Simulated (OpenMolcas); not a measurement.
# A workflow on AlClF (SMILES [F][Al][Cl])

We compute a single-point energy (ROHF/STO-3G), then the energy (CASSCF(3,3)/STO-3G), then a single-point energy (CASPT2(3,3)/STO-3G), then the energy (SC-NEVPT2(3,3)/STO-3G), then a single-point energy (MRCI(3,3)/STO-3G) of AlClF. 

The results are computed with OpenMolcas 26.06.

## 1. Starting point

The species is AlClF (3 atoms), meant as a doublet with charge 0. SMILES: `[F][Al][Cl]`. The Al2–Cl3 distance was set to 5.129 Å, away from the relaxed value. At this shape a bond of the SMILES string is far longer than usual.

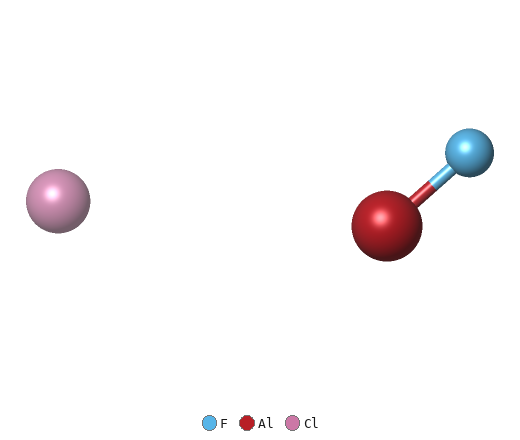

The structure, seen from a chosen angle (fluorine blue, aluminium red, chlorine pink).

## 2. A single-point energy at ROHF/STO-3G (run 1)

step1.input

```
&GATEWAY
 BasLib=$CurrDir
 BasisSet
 F.STO-3G....
 F1 -3.760253 1.820640 -1.873401 angstrom
 End of Basis
 BasisSet
 Al.STO-3G....
 Al2 -2.993093 0.369570 -1.600911 angstrom
 End of Basis
 BasisSet
 Cl.STO-3G....
 Cl3 1.437120 -0.793970 0.706020 angstrom
 End of Basis

&SEWARD

&SCF
 UHF
 Spin=2
 Scramble=0.25
 PrOrbitals=1 1

&RASSCF
 FileOrb=$Project.UnaOrb
 Spin=2
 Nactel=1 0 0
 Inactive=19
 Ras2=1
 OutOrbitals=Canonical
 OrbListing=Nothing
```

The basis set STO-3G is read from a file made from the Basis Set Exchange's data (not shown).

Started as:

```console
$ export MOLCAS_MEM=1860
$ pymolcas step1.input > step1.log
```

The log of the run:

```text
--- Start Module: gateway ---
[...]
--- Stop Module: gateway /rc=_RC_ALL_IS_WELL_ ---
[...]
      Basis functions           23
[...]
--- Start Module: scf ---
[...]
       Convergence after  57 Iterations
[...]
::    Total SCF energy                               -791.5833259309
[...]
      Total spin, S                                     0.5000000021
[...]
--- Stop Module: scf /rc=_RC_ALL_IS_WELL_ ---
[...]
--- Start Module: rasscf ---
[...]
      Number of active orbitals                  1
[...]
      Spin quantum number                      0.5
[...]
      Active orbitals                            1
[...]
      Number of CSFs                             1
[...]
      Number of root(s) required                 1
[...]
      Convergence after  4 iterations
[...]
      printout of CI-coefficients larger than  0.05 for root  1
      energy=    -791.583326
      conf/sym  1     Coeff  Weight
             1  u   1.00000 1.00000
      Natural orbitals and occupation numbers for root  1
      sym 1:   1.000000
      ************************************************************************************************************************
      *                                                    Final results                                                     *
[...]
::    RASSCF root number  1 Total energy:   -791.58332593
[...]
      Total electronic charge=   39.000000
      Total            charge=   -0.000000
[...]
      Dipole Moment (debye):
      Origin of the operator (angstrom)=   -1.2593    0.2075   -0.6683
                   X=  6.3130E-01               Y= -1.1863E+00               Z=  2.2502E-01           Total=  1.3626E+00
      Quadrupole Moment (debye*angstrom):
[...]
--- Stop Module: rasscf /rc=_RC_ALL_IS_WELL_ ---
[...]
```

Run time: 5.7 s. Hardware: 1 thread of AMD EPYC 7R43 (Zen 3), shared host; peak memory 0.37 GiB.

## 3. The energy at CASSCF(3,3)/STO-3G (run 2)

step2.inp

```
&gateway
  baslib=$CurrDir
  basisset
  F.STO-3G....
  F1 -3.760253 1.820640 -1.873401 angstrom
  End of Basis
  basisset
  Al.STO-3G....
  Al2 -2.993093 0.369570 -1.600911 angstrom
  End of Basis
  basisset
  Cl.STO-3G....
  Cl3 1.437120 -0.793970 0.706020 angstrom
  End of Basis

&seward

&rasscf
  fileorb=$CurrDir/step1.RasOrb
  spin=2
  nactel=3 0 0
  inactive=18
  ras2=3
  orblisting=Nothing
  orbappear=Compact
```

The basis set STO-3G is read from a file made from the Basis Set Exchange's data (not shown).

Started as:

```console
$ export MOLCAS_MEM=1860
$ pymolcas step2.inp > step2.log
```

The log of the run:

```text
--- Start Module: gateway ---
[...]
--- Stop Module: gateway /rc=_RC_ALL_IS_WELL_ ---
--- Start Module: seward ---
[...]
      Basis functions           23
--- Stop Module: seward /rc=_RC_ALL_IS_WELL_ ---
[...]
--- Start Module: rasscf ---
[...]
      Number of active orbitals                  3
[...]
      Spin quantum number                      0.5
[...]
      Active orbitals                            3
[...]
      Number of CSFs                             8
[...]
      Number of root(s) required                 1
[...]
      Convergence after 11 iterations
[...]
      printout of CI-coefficients larger than  0.05 for root  1
      energy=    -791.595512
      conf/sym  111     Coeff  Weight
             1  2u0   0.99023 0.98056
             8  0u2   0.13944 0.01944
      Natural orbitals and occupation numbers for root  1
      sym 1:   1.961115   1.000000   0.038885
      ************************************************************************************************************************
      *                                                    Final results                                                     *
[...]
::    RASSCF root number  1 Total energy:   -791.59551221
[...]
      Total electronic charge=   39.000000
      Total            charge=   -0.000000
[...]
      Dipole Moment (debye):
      Origin of the operator (angstrom)=   -1.2593    0.2075   -0.6683
                   X=  6.9181E-01               Y= -1.2998E+00               Z=  2.4661E-01           Total=  1.4929E+00
      Quadrupole Moment (debye*angstrom):
[...]
--- Stop Module: rasscf /rc=_RC_ALL_IS_WELL_ ---
[...]
```

Run time: 3.3 s. Hardware: 1 thread of AMD EPYC 7R43 (Zen 3), shared host; peak memory 0.37 GiB.

## 4. A single-point energy at CASPT2(3,3)/STO-3G (run 3)

step3.input

```
>>> EXPORT MOLCAS_PRINT=2

&GATEWAY
 BasLib=$CurrDir
 BasisSet
 F.STO-3G....
 F1 -3.760253 1.820640 -1.873401 angstrom
 End of Basis
 BasisSet
 Al.STO-3G....
 Al2 -2.993093 0.369570 -1.600911 angstrom
 End of Basis
 BasisSet
 Cl.STO-3G....
 Cl3 1.437120 -0.793970 0.706020 angstrom
 End of Basis

&SEWARD

&RASSCF
 FileOrb=$CurrDir/step2.RasOrb
 Spin=2
 Nactel=3 0 0
 Inactive=18
 Ras2=3
 OrbListing=Nothing
 OrbAppear=Compact

&CASPT2
 Imaginary=0.1
 Frozen=11
```

The basis set STO-3G is read from a file made from the Basis Set Exchange's data (not shown).

Started as:

```console
$ export MOLCAS_MEM=1860
$ pymolcas step3.input > step3.log
```

The log of the run:

```text
--- Start Module: gateway ---
[...]
--- Stop Module: gateway /rc=_RC_ALL_IS_WELL_ ---
[...]
      Basis functions           23
[...]
--- Start Module: rasscf ---
[...]
      Number of active orbitals                  3
[...]
      Spin quantum number                      0.5
[...]
      Active orbitals                            3
[...]
      Number of CSFs                             8
[...]
      Number of root(s) required                 1
[...]
      Convergence after  4 iterations
[...]
      printout of CI-coefficients larger than  0.05 for root  1
      energy=    -791.595512
      conf/sym  111     Coeff  Weight
             1  2u0   0.99023 0.98056
             8  0u2   0.13943 0.01944
      Natural orbitals and occupation numbers for root  1
      sym 1:   1.961116   1.000000   0.038884
      ************************************************************************************************************************
      *                                                    Final results                                                     *
[...]
::    RASSCF root number  1 Total energy:   -791.59551222
[...]
      Total electronic charge=   39.000000
      Total            charge=   -0.000000
[...]
      Dipole Moment (debye):
      Origin of the operator (angstrom)=   -1.2593    0.2075   -0.6683
                   X=  6.9182E-01               Y= -1.2998E+00               Z=  2.4662E-01           Total=  1.4930E+00
      Quadrupole Moment (debye*angstrom):
[...]
--- Stop Module: rasscf /rc=_RC_ALL_IS_WELL_ ---
--- Start Module: caspt2 ---
[...]
 ###    WARNING: User changed nr of frozen orbitals.                         ###
 ###############################################################################
[...]
      E2 (Variational):          -0.0354643732
      Total energy:            -791.6309765912
[...]
      Reference weight:           0.97941
[...]
::    CASPT2 Root  1     Total energy:   -791.63097659
[...]
--- Stop Module: caspt2 /rc=_RC_ALL_IS_WELL_ ---
[...]
```

It took 2.9 s on 1 thread of AMD EPYC 7R43 (Zen 3), shared host; peak memory 0.37 GiB.

## 5. A single-point energy at SC-NEVPT2(3,3)/STO-3G (run 4)

step4.input

```
>>> EXPORT MOLCAS_PRINT=2

&GATEWAY
  BasLib=$CurrDir
  BasisSet
  F.STO-3G....
  F1 -3.760253 1.820640 -1.873401 angstrom
  End of Basis
  BasisSet
  Al.STO-3G....
  Al2 -2.993093 0.369570 -1.600911 angstrom
  End of Basis
  BasisSet
  Cl.STO-3G....
  Cl3 1.437120 -0.793970 0.706020 angstrom
  End of Basis

&SEWARD

&RASSCF
  FileOrb=$CurrDir/step2.RasOrb
  Spin=2
  Nactel=3 0 0
  Inactive=18
  Ras2=3
  OrbListing=Nothing
  OrbAppear=Compact

&CASPT2
  SC-NEVPT2
  Frozen=11
```

The basis set STO-3G is read from a file made from the Basis Set Exchange's data (not shown).

Started as:

```console
$ export MOLCAS_MEM=1860
$ pymolcas step4.input > step4.log
```

The log of the run:

```text
--- Start Module: gateway ---
[...]
--- Stop Module: gateway /rc=_RC_ALL_IS_WELL_ ---
[...]
      Basis functions           23
[...]
--- Start Module: rasscf ---
[...]
      Number of active orbitals                  3
[...]
      Spin quantum number                      0.5
[...]
      Active orbitals                            3
[...]
      Number of CSFs                             8
[...]
      Number of root(s) required                 1
[...]
      Convergence after  4 iterations
[...]
      printout of CI-coefficients larger than  0.05 for root  1
      energy=    -791.595512
      conf/sym  111     Coeff  Weight
             1  2u0   0.99023 0.98056
             8  0u2   0.13943 0.01944
      Natural orbitals and occupation numbers for root  1
      sym 1:   1.961116   1.000000   0.038884
      ************************************************************************************************************************
      *                                                    Final results                                                     *
[...]
::    RASSCF root number  1 Total energy:   -791.59551222
[...]
      Total electronic charge=   39.000000
      Total            charge=   -0.000000
[...]
      Dipole Moment (debye):
      Origin of the operator (angstrom)=   -1.2593    0.2075   -0.6683
                   X=  6.9182E-01               Y= -1.2998E+00               Z=  2.4662E-01           Total=  1.4930E+00
      Quadrupole Moment (debye*angstrom):
[...]
--- Stop Module: rasscf /rc=_RC_ALL_IS_WELL_ ---
--- Start Module: caspt2 ---
[...]
 ###    WARNING: User changed nr of frozen orbitals.                         ###
 ###############################################################################
[...]
      E2 (Variational):          -0.0329599987
[...]
      E2 (Variational):          -0.0329563868
      Total energy:            -791.6284686048
[...]
      Reference weight:           0.98222
[...]
::    SC-NEVPT2 Root  1     Total energy:   -791.62846860
[...]
--- Stop Module: caspt2 /rc=_RC_ALL_IS_WELL_ ---
[...]
```

Run time: 2.8 s. Hardware: 1 thread of AMD EPYC 7R43 (Zen 3), shared host; peak memory 0.37 GiB.

## 6. The energy at MRCI(3,3)/STO-3G (run 5)

step5.input

```
* AlClF MRCI

&GATEWAY
  BASLIB = $CurrDir
  BASISSET
  F.STO-3G....
  F1 -3.760253 1.820640 -1.873401 angstrom
  End of Basis
  BASISSET
  Al.STO-3G....
  Al2 -2.993093 0.369570 -1.600911 angstrom
  End of Basis
  BASISSET
  Cl.STO-3G....
  Cl3 1.437120 -0.793970 0.706020 angstrom
  End of Basis

&SEWARD

&RASSCF
  FILEORB = $CurrDir/step2.RasOrb
  SPIN = 2
  NACTEL = 3 0 0
  INACTIVE = 18
  RAS2 = 3
  ORBLISTING = Nothing
  ORBAPPEAR = Compact

&MOTRA
  LUMORB
  FROZEN = 11

&GUGA
  ELECTRONS = 17
  SPIN = 2
  INACTIVE = 7
  ACTIVE = 3
  CIALL = 1

&MRCI
  SDCI
```

The basis set STO-3G is read from a file made from the Basis Set Exchange's data (not shown).

Started as:

```console
$ export MOLCAS_MEM=1860
$ pymolcas step5.input > step5.log
```

The log of the run:

```text
--- Start Module: gateway ---
[...]
--- Stop Module: gateway /rc=_RC_ALL_IS_WELL_ ---
[...]
      Basis functions           23
[...]
      Number of active orbitals                  3
[...]
      Spin quantum number                      0.5
[...]
      Active orbitals                            3
[...]
      Number of CSFs                             8
[...]
      Number of root(s) required                 1
[...]
      Convergence after  4 iterations
[...]
      printout of CI-coefficients larger than  0.05 for root  1
      energy=    -791.595512
      conf/sym  111     Coeff  Weight
             1  2u0   0.99023 0.98056
             8  0u2   0.13943 0.01944
      Natural orbitals and occupation numbers for root  1
      sym 1:   1.961116   1.000000   0.038884
      ************************************************************************************************************************
      *                                                    Final results                                                     *
[...]
::    RASSCF root number  1 Total energy:   -791.59551222
[...]
      Dipole Moment (debye):
      Origin of the operator (angstrom)=   -1.2593    0.2075   -0.6683
                   X=  6.9182E-01               Y= -1.2998E+00               Z=  2.4662E-01           Total=  1.4930E+00
      Quadrupole Moment (debye*angstrom):
[...]
      *** WARNING: Default frozen orbitals is overwritten by user input.
      *** Default values:   8
[...]
--- Start Module: guga ---
[...]
--- Stop Module: guga /rc=_RC_ALL_IS_WELL_ ---
--- Start Module: mrci ---
[...]
       (But an ACPF correction will be computed)
       USE THE DEFAULT ACPF G-VALUE GFAC=  0.11764705882352941
[...]
                      CI ENERGY:  -791.63988410
[...]
                ACPF CORRECTION:    -0.00184575
[...]
      Total electronic charge=   39.000000
      Total            charge=    0.000000
[...]
     ACPF CORRECTION:     -0.00184575
[...]
  CI State   1     Total energy:   -791.63988410     QDav:     -0.00210352     QACPF:     -0.00184575
[...]
--- Stop Module: mrci /rc=_RC_ALL_IS_WELL_ ---
[...]
```

Run time: 3.6 s. Hardware: 1 thread of AMD EPYC 7R43 (Zen 3), shared host; peak memory 0.37 GiB.

## 7. What came out

```
                                                    quantity          value
                            run 1, ROHF/STO-3G: total energy  -791.58333 Eh
                           run 1, ROHF/STO-3G: dipole moment         1.36 D
                     run 2, CASSCF(3,3)/STO-3G: total energy  -791.59551 Eh
   run 2, CASSCF(3,3)/STO-3G: dipole moment (CASSCF density)         1.49 D
                     run 3, CASPT2(3,3)/STO-3G: total energy  -791.63098 Eh
   run 3, CASPT2(3,3)/STO-3G: dipole moment (CASSCF density)         1.49 D
                  run 4, SC-NEVPT2(3,3)/STO-3G: total energy  -791.62847 Eh
run 4, SC-NEVPT2(3,3)/STO-3G: dipole moment (CASSCF density)         1.49 D
                       run 5, MRCI(3,3)/STO-3G: total energy  -791.63988 Eh
     run 5, MRCI(3,3)/STO-3G: dipole moment (CASSCF density)         1.49 D
```

What this shows: Mulliken charges (run 1, ROHF/STO-3G) run from -0.44 on F1 to +0.44 on Al2. Mulliken charges (run 2, CASSCF(3,3)/STO-3G) run from -0.44 on F1 to +0.44 on Al2. Mulliken charges (run 4, SC-NEVPT2(3,3)/STO-3G) of the CASSCF density run from -0.44 on F1 to +0.44 on Al2.
